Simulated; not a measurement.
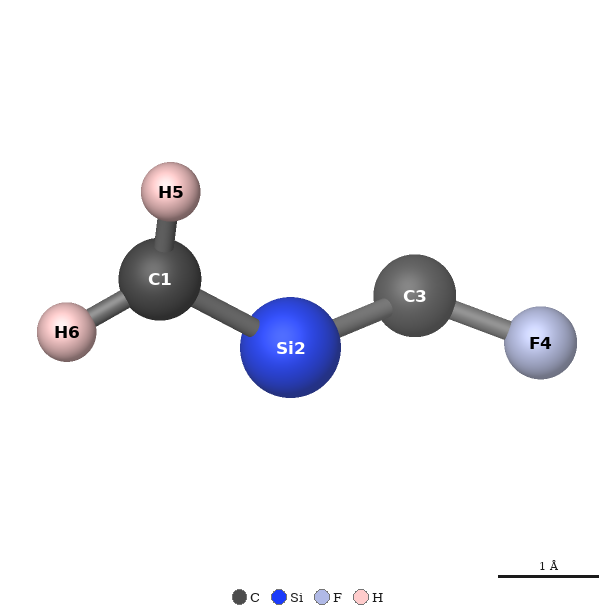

The atoms are numbered. Charge −1, singlet. The geometry was computed by an optimisation with PBE0-D4/def2-TZVPD. No frequency run is at hand to confirm it as a minimum.

Which atoms are bonded, and how long are the bonds?

```csv
bond,length (Å)
C1–Si2,1.742
C1–H5,1.086
C1–H6,1.085
Si2–C3,1.740
C3–F4,1.361
```

Timing: the PBE0-D4/def2-TZVPD run behind this (6 atoms in its input) took 69 s (wall time) on 2 threads of Arm Neoverse V2. The host was shared, and the program was a development build.
